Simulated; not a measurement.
# C2H5OSi (doublet): what the fields show

The calculation's input:

```
crystal:
  periodic: [false, false, false]
  atoms:
    - {symbol: C, position_ang: [-0.159707, 1.134822, -1.516112]}
    - {symbol: C, position_ang: [0.357949, 0.830134, -0.359734]}
    - {symbol: Si, position_ang: [0.229873, -0.897985, 0.336042]}
    - {symbol: O, position_ang: [-0.612107, -0.921437, 1.753279]}
    - {symbol: H, position_ang: [-0.259792, 1.985583, -2.177587]}
    - {symbol: H, position_ang: [0.879586, 1.597252, 0.227114]}
    - {symbol: H, position_ang: [1.574960, -1.407852, 0.693557]}
    - {symbol: H, position_ang: [-0.403165, -1.753419, -0.700770]}
    - {symbol: H, position_ang: [-1.519095, -0.613397, 1.727012]}
basis:
  gaussian: {orbitals: def2-TZVPP}
magnetization: {spin_polarized: true, initial_magnetization: 1}
hamiltonian: {xc: pbe0, dispersion: d4}
output: {orbitals: {seedname: orbitals}}
```

Run with:

```sh
dft run in.yaml --threads 2 --pin off --events-out ev --progress --plain --max-ram 22528MiB --backend cpu
```

Geometry: PBE0-D4/def2-TZVP.

Method: UKS PBE0-D4/def2-TZVPP.

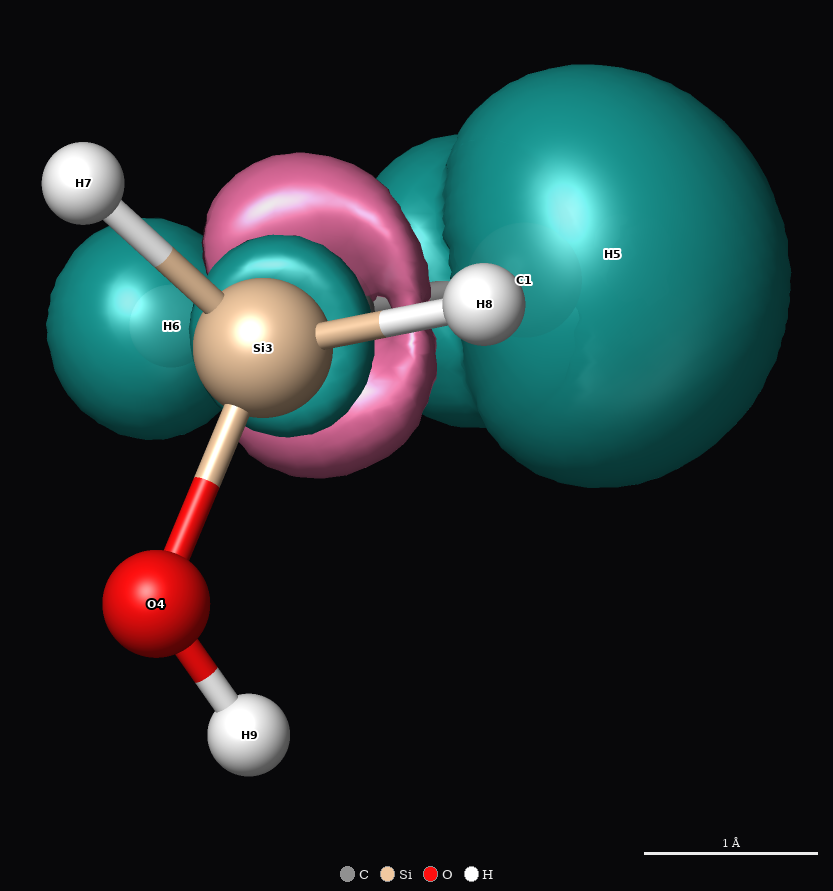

Figure 1. Isosurfaces of the spin density (α minus β) at +0.02 (teal) and −0.02 e/Å³ (pink), seen at an oblique angle.

### Where is the unpaired spin?

The unpaired spin (1 electron) lies mostly on C1 (about 0.8) and H5 (about 0.1), in electrons by Hirshfeld's partition.

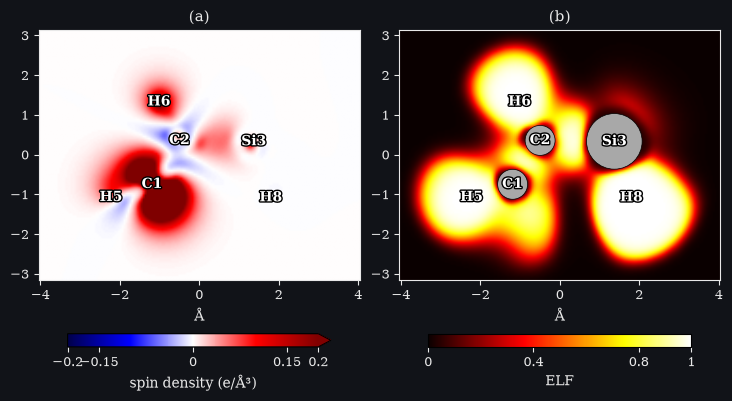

Figure 2. (a) spin density; (b) electron localisation function on the plane of atoms Si3, C2 and H6. Grey discs cover the atomic cores in the ELF map.

### What does the map show?

The section cuts through C, Si and H sites. C–C (1.30 Å): the ELF peaks at about 0.90 between the atoms (a short, multiple covalent bond). C–Si (1.87 Å): the ELF peaks at about 0.95 between the atoms (a shared electron pair). C–H (1.08 Å): the ELF climbs to about 1 towards the hydrogen, as it does in any bond to H (an ordinary covalent bond to hydrogen). Si–H (1.49 Å): the ELF climbs to about 1 towards the hydrogen.

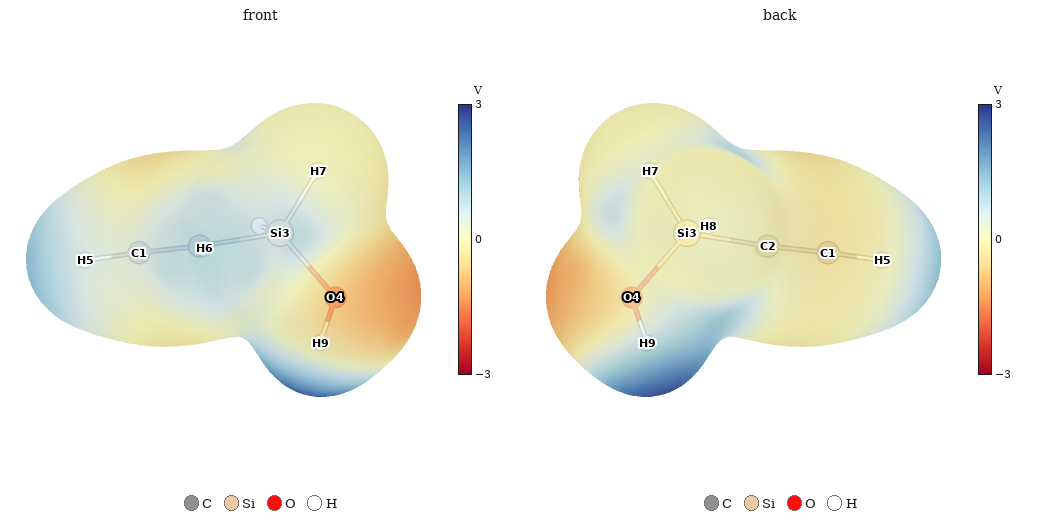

Figure 3. The electrostatic potential painted on the density surface at 0.002 e/bohr³, seen from the front and from behind; the colour scale runs from red (negative) to blue (positive).

### Where is the surface potential most negative and most positive?

The most negative region (about −1.4 V) lies over O4, the most positive (about +2.6 V) over H9. O4 is a likely acceptor of a hydrogen bond.

Timing: the PBE0-D4/def2-TZVPP single point behind this (9 atoms in its input) needed 5.5 s of wall time on 2 threads of AMD EPYC 7R13. The host was shared, and the program was a development build.
